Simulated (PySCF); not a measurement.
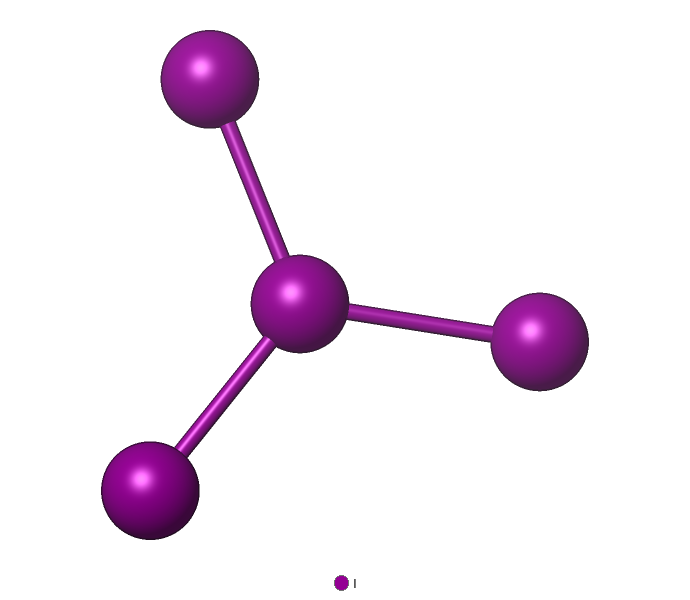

The picture shows a molecular structure as a ball-and-stick model.

Identify the structure.

Formula I4. This geometry has D3h symmetry. All atoms lie on one plane. Coordination: 1 I trigonal planar.

More results for the same structure follow; atom numbers are the same in all pictures, views and colours differ. Computed geometry: BP86/def2-TZVP with core potentials optimisation.

### Bond orders

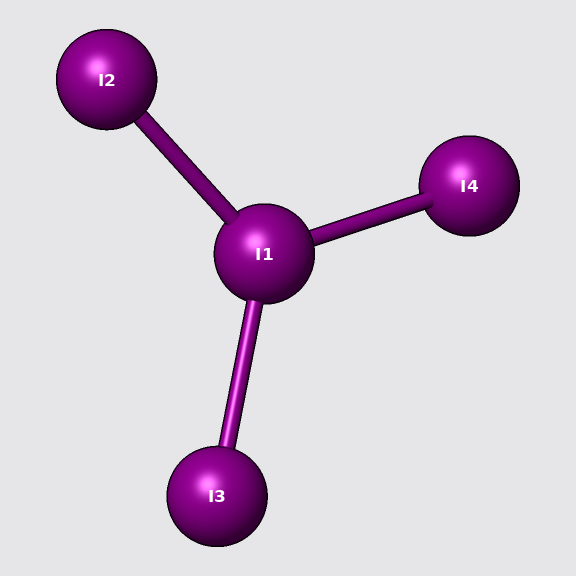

Every bond is drawn as one stick. Method: BP86/def2-TZVP, core potentials on I (PySCF 2.14.0).

List the Mayer bond orders of I1–I2 (one bond of each equivalent set).

| bond | Mayer order | length (Å) |
| --- | --- | --- |
| I1–I2 | 0.82 | 2.869 |

### Electronic properties

Properties computed with RKS-based BP86, I def2-TZVP with ECP28; scalar-relativistic core potentials; density fitting (PySCF 2.14.0).

**Estimate the mean static polarisability.**

184.6 bohr³.

**What is the HOMO energy (Kohn–Sham orbital)?**

−6.48 eV.

**Estimate the harmonic zero-point energy.**

3.4 kJ/mol.

**Give the LUMO energy (Kohn–Sham orbital) at this level.**

−5.06 eV.

### Charges

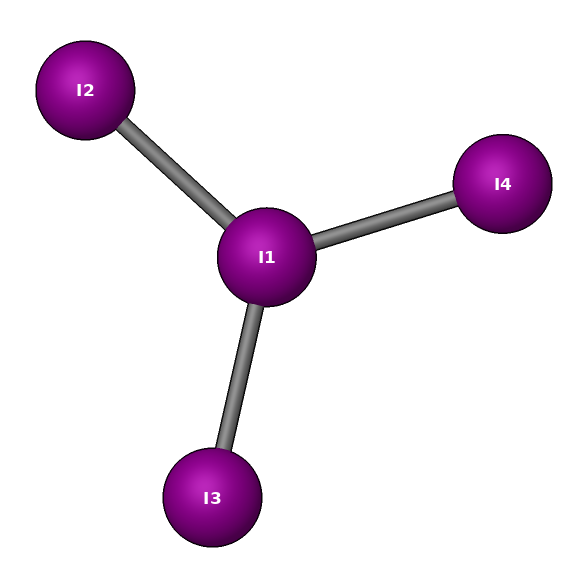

The questions are on atomic polar tensor charges. Level of theory: RKS-based BP86, I def2-TZVP with ECP28; scalar-relativistic core potentials; density fitting (PySCF 2.14.0).

List the atomic polar tensor charges.

```csv
atom,value (e)
I1,1.16
I2,−0.39
I3,−0.39
I4,−0.39
```

Its softest mode lies under 30 cm⁻¹, so another, bent or twisted shape can't be ruled out.

The PySCF run behind this (4 atoms in its input) took 84 s (wall time) on 8 threads (processor not recorded).
